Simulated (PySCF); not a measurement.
# Run report: C₅H₁₀O, spin–spin coupling calculation

- system: C₅H₁₀O
- method: B3LYP/pcseg-1 H:pcJ-1 indirect spin-spin coupling, non-relativistic, gas phase (PySCF 2.14.0)

The geometry comes from this level: GFN2-xTB, MD frame at 1224 fs, 150 K.

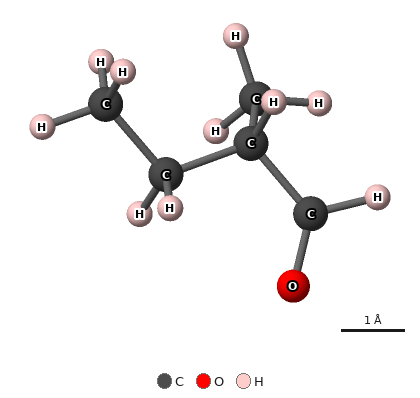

Fig. 1: The structure (ball-and-stick view, seen at a tilt). Bond lengths as drawn: C–C 1.48 to 1.55 Å, C–H 1.06 to 1.13 Å and C–O 1.20 Å.

### The input
```
{"job": {"kind": "j", "xc": "B3LYP", "basis": {"default": "pcseg-1", "H": "pcJ-1"}, "nuclei": ["H"]}, "charge": 0, "multiplicity": 1}
C      1.387784    -0.760993    -1.634427
C      0.252773     0.208354    -1.307916
C     -0.022154     0.298819     0.160635
C     -0.698878    -0.956568     0.760771
C     -0.929677     1.437772     0.443210
O     -1.493074     2.108121    -0.375326
H      1.516061    -0.898326    -2.707073
H      1.145021    -1.742808    -1.254130
H      2.361345    -0.410837    -1.256684
H      0.682574     1.177598    -1.636039
H     -0.654428    -0.059246    -1.878602
H      0.941690     0.542378     0.697482
H     -1.264652    -0.682909     1.647689
H     -0.013616    -1.741312     0.968133
H     -1.442895    -1.364113     0.042725
H     -1.031571     1.739852     1.503689
```

The first line tells a small driver script what to run in PySCF; the rest is the geometry in Å.

Run as:
```bash
OMP_NUM_THREADS=1 python <driver script> task.json out
```

### The program's output
```
coarse grid: 12720 points
cycle   1  E = -271.5342699813  dE =  5.840e-01  |g| = 7.958e-01  |ddm| = 3.333e+00
cycle   2  E = -271.0894661936  dE =  4.448e-01  |g| = 1.685e+00  |ddm| = 2.926e+00
cycle   3  E = -271.6636597553  dE = -5.742e-01  |g| = 1.916e-01  |ddm| = 2.301e+00
cycle   4  E = -271.6718315535  dE = -8.172e-03  |g| = 7.066e-02  |ddm| = 2.430e-01
cycle   5  E = -271.6729845575  dE = -1.153e-03  |g| = 1.211e-02  |ddm| = 7.702e-02
cycle   6  E = -271.6730166435  dE = -3.209e-05  |g| = 3.914e-03  |ddm| = 1.447e-02
cycle   7  E = -271.6730199820  dE = -3.338e-06  |g| = 9.025e-04  |ddm| = 4.803e-03
final grid: 120968 points
cycle   8  E = -271.7321142630  dE = -3.738e-05  |g| = 7.304e-03  |ddm| = 2.559e-02
cycle   9  E = -271.7320934510  dE =  2.081e-05  |g| = 1.233e-02  |ddm| = 1.682e-02
cycle  10  E = -271.7321259516  dE = -3.250e-05  |g| = 2.378e-03  |ddm| = 1.240e-02
cycle  11  E = -271.7321270959  dE = -1.144e-06  |g| = 1.922e-04  |ddm| = 2.274e-03
cycle  12  E = -271.7321271033  dE = -7.347e-09  |g| = 8.817e-05  |ddm| = 3.238e-04
cycle  13  E = -271.7321271052  dE = -1.872e-09  |g| = 1.677e-05  |ddm| = 1.045e-04
cycle  14  E = -271.7321271052  dE = -6.310e-11  |g| = 3.791e-06  |ddm| = 1.900e-05
```

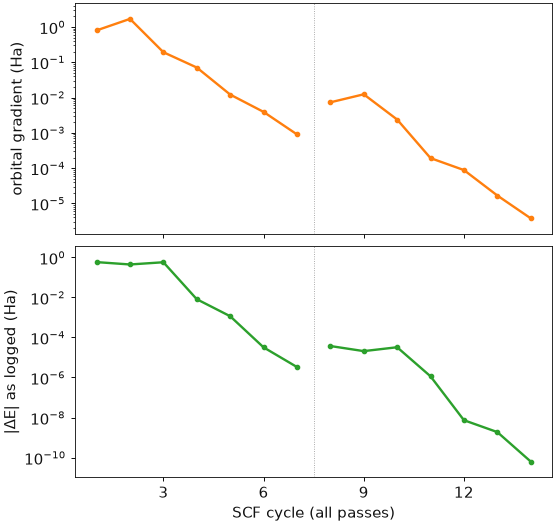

Fig. 2: Convergence of the self-consistent field: orbital gradient and size of the energy change against the SCF cycle. The dotted line marks the change from a coarse to the final integration grid. The first 7 cycles use a coarse grid, the final grid takes over at cycle 8, and the field converges after 14 cycles in all.

```
converged SCF energy = -271.7321271052

Indirect spin-spin couplings (Hz)
  i      j    bonds     total        FC       PSO       DSO        SD
  6 H    7 H    2    -16.716   -16.331     1.996    -2.381         -
  6 H    8 H    2    -16.005   -15.579     2.019    -2.444         -
  6 H    9 H    3      3.010     3.167     0.370    -0.527         -
  6 H   10 H    3      5.471     5.493     0.186    -0.208         -
  6 H   11 H    4     -0.518    -0.058     1.032    -1.491         -
  6 H   12 H    5     -0.526    -0.096     0.998    -1.429         -
  6 H   13 H    5     -0.258     0.009     0.619    -0.886         -
  6 H   14 H    5     -0.167     0.033     0.431    -0.632         -
  6 H   15 H    5      0.936     1.327     0.911    -1.302         -
  7 H    8 H    2    -10.066    -9.454     2.191    -2.803         -
  7 H    9 H    3     13.580    14.496     1.841    -2.757         -
  7 H   10 H    3      2.054     2.195     0.388    -0.529         -
  7 H   11 H    4     -0.285    -0.208     0.128    -0.204         -
  7 H   12 H    5     -0.335    -0.040     0.694    -0.990         -
  7 H   13 H    5      0.673     0.058    -1.462     2.077         -
  7 H   14 H    5      0.283     0.015    -0.654     0.922         -
  8 H    9 H    3      5.932     5.814    -0.071     0.189         -
  8 H   10 H    3     14.069    14.951     1.796    -2.679         -
  8 H   11 H    4      0.180    -0.245    -0.914     1.339         -
  8 H   12 H    5     -0.298     0.048     0.822    -1.168         -
  8 H   14 H    5     -0.332     0.012     0.777    -1.121         -
  8 H   15 H    5     -0.210     0.028     0.598    -0.836         -
  9 H   10 H    2    -10.972   -10.568     1.693    -2.097         -
  9 H   11 H    3      2.683     2.578    -0.019     0.124         -
  9 H   12 H    4      1.006     1.531     1.217    -1.742         -
  9 H   13 H    4     -1.085    -0.556     1.105    -1.634         -
  9 H   14 H    4     -0.484    -0.019     1.035    -1.501         -
  9 H   15 H    4     -0.749    -0.231     0.890    -1.408         -
 10 H   11 H    3     12.639    13.522     1.770    -2.653         -
 10 H   12 H    4     -0.560    -0.201     0.801    -1.160         -
 10 H   13 H    4     -0.517    -0.219     0.614    -0.911         -
 10 H   15 H    4     -1.178    -0.538     1.142    -1.782         -
 11 H   12 H    3      0.580     0.809     0.704    -0.933         -
 11 H   13 H    3     11.010    10.947     0.075    -0.012         -
 11 H   14 H    3     13.125    13.903     1.717    -2.495         -
 11 H   15 H    3      1.650     1.527     0.063     0.060         -
 12 H   13 H    2    -12.243   -11.604     2.295    -2.934         -
 12 H   14 H    2    -16.770   -16.447     1.800    -2.123         -
 12 H   15 H    4      0.248    -0.290    -0.954     1.491         -
 13 H   14 H    2    -15.237   -14.828     1.944    -2.352         -
 13 H   15 H    4     -0.823    -0.463     0.894    -1.254         -
 14 H   15 H    4     -0.446    -0.104     0.820    -1.161         -
```

### Summary

- outcome: converged
- total energy: −271.732127 hartree
- HOMO: −7.03 eV
- LUMO: −0.77 eV
- dipole moment: 2.69 D
- hardware: 1 CPU thread, shared host
- wall time: 21 s
- peak memory: 0.87 GiB

Hardware: one thread of Intel Xeon at 2.8 GHz. The machine was shared with other jobs.
